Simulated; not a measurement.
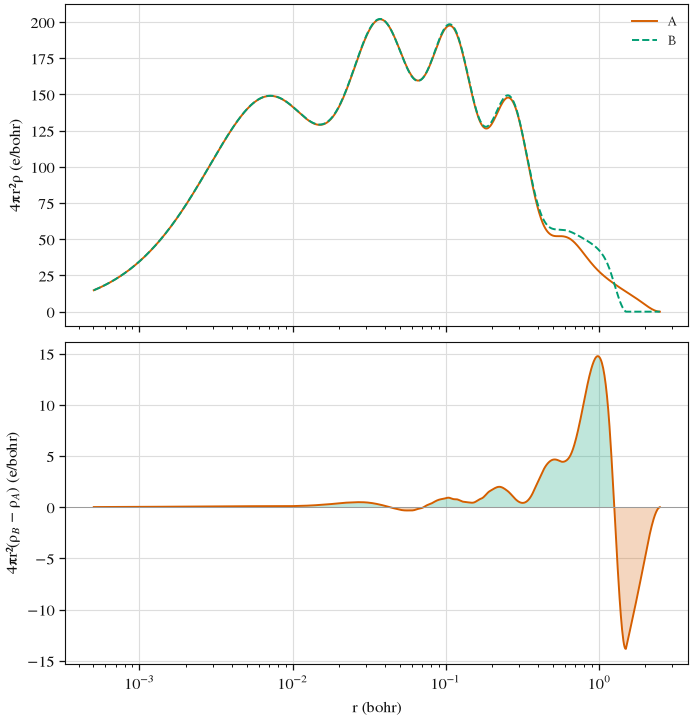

The Fm⁺ ion in [Rn] 5f12 7s1 was computed in two surroundings: the hard spherical wall at 1.5 bohr; the hard spherical wall at 2.5 bohr. Method: scalar-relativistic Kohn-Sham, r2SCAN, spin-unpolarised, spherical densities, finite nucleus; computed with the in-house radial solver.

The plot shows both radial densities and the radial density of run B less that of run A; on the logarithmic r axis, areas aren't charges.

Assign A and B and describe the change of the density.

A is the hard spherical wall at 2.5 bohr; B is the hard spherical wall at 1.5 bohr. B holds 7.7 electrons more than A where the difference is positive (most at r = 0.98 bohr) and 7.7 electrons fewer where it is negative (most at r = 1.5 bohr), with no net change. The tighter surroundings push the outer density inwards. The energy of B less that of A is 1762 eV.

Of two timed runs behind this, the shorter took 0.15 s of wall time and the longer 0.18 s, on one thread (processor not recorded).
